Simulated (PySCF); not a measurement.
# C4H10OSi (SMILES O[SiH]1CCCC1): what the fields show

```xyz
16

O     2.4224    0.8321    0.2082
Si    0.9805    0.2905    0.8611
C     0.4105   -1.4210    0.2799
C    -0.7684   -1.1178   -0.6579
C    -1.5512    0.0719   -0.0891
C    -0.5624    1.2013    0.2405
H     2.4706    0.8806   -0.7504
H     1.2084    0.3841    2.3303
H     1.2024   -2.0197   -0.1963
H     0.0650   -1.9957    1.1574
H    -1.4218   -1.9929   -0.8084
H    -0.3841   -0.8458   -1.6578
H    -2.3437    0.3999   -0.7817
H    -2.0632   -0.2496    0.8355
H    -0.9696    1.9386    0.9488
H    -0.2965    1.7604   -0.6749
```

Geometry: PBE0-D3(BJ)/def2-SVP.

Computed with PBE0/pcSseg-1, SCF density, gas phase, non-relativistic (PySCF 2.14.0).

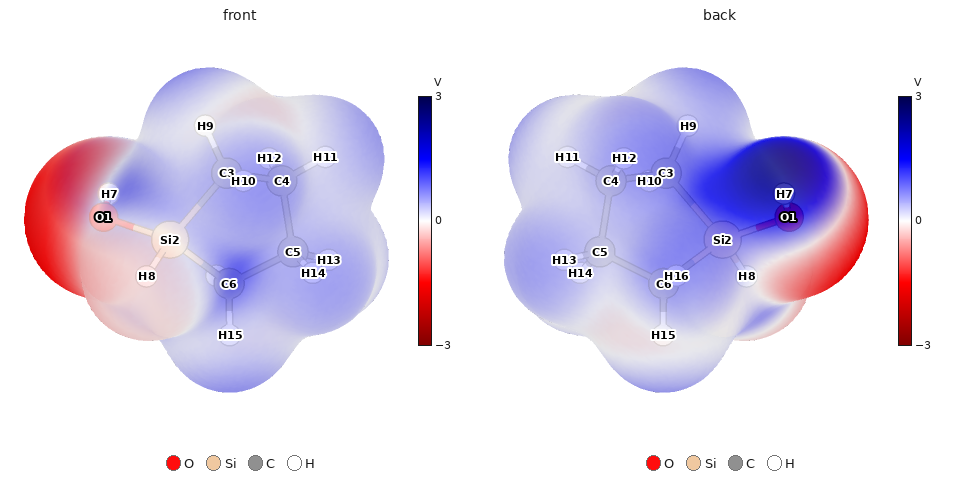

Figure 1. The electrostatic potential painted on the density surface at 0.002 e/bohr³, seen from the front and from behind; the colour scale runs from red (negative) to blue (positive).

### Describe the electrostatic potential map.

The most negative region (about −1.7 V) lies over O1, the most positive (about +2.4 V) over H7. O1 is a likely acceptor of a hydrogen bond.

### What dipole moment does the calculation give?

Its dipole moment is 1.85 D.

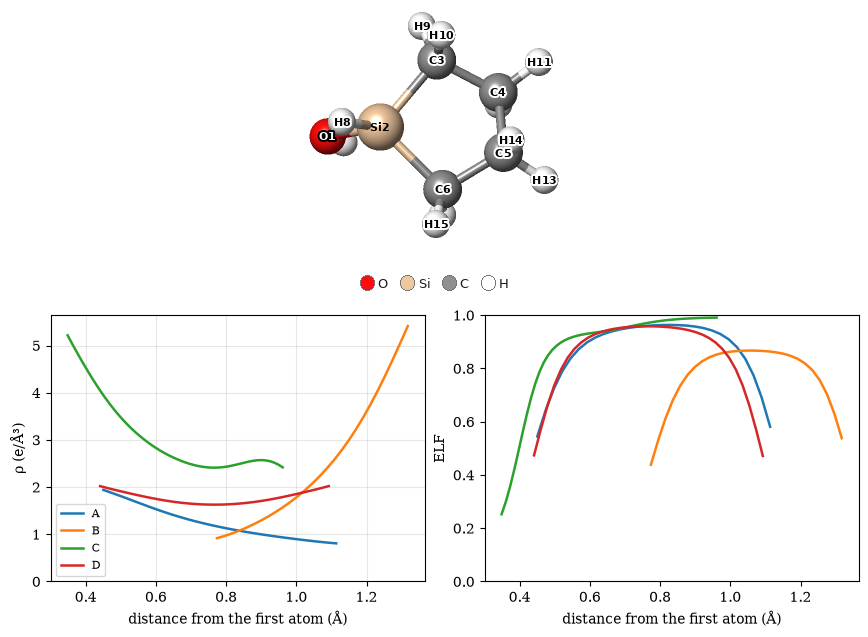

Figure 2. Electron density and electron localisation function along straight lines between neighbouring atoms. The curves leave out the atomic cores. The structure is drawn too.

### Which curve belongs to which contact (C–C, C–Si, O–H and Si–O)? The first atom named is at distance zero.

Curve A: C–Si (1.90 Å): the density is about 0.95 e/Å³ at the midpoint; the ELF peaks at about 0.95 between the atoms (a covalent bond). Curve B: Si–O (1.67 Å): the density is about 1.1 e/Å³ at the midpoint; the ELF peaks at about 0.85 between the atoms: a shared but strongly polarised pair. Curve C: O–H (0.96 Å): the density is about 3.6 e/Å³ at the midpoint; the ELF climbs to about 1 towards the hydrogen, as it does in any bond to H (an ordinary covalent bond to hydrogen). Curve D: C–C (1.53 Å): ρ is about 1.6 e/Å³ halfway; the ELF peaks at about 0.95 between the atoms: a shared electron pair.

The PBE0/pcSseg-1 NMR shielding run behind this (16 atoms in its input) took 22 s on one thread of Arm Neoverse V1, with a peak memory of 0.94 GiB. The host was shared with other jobs, which can slow a run.
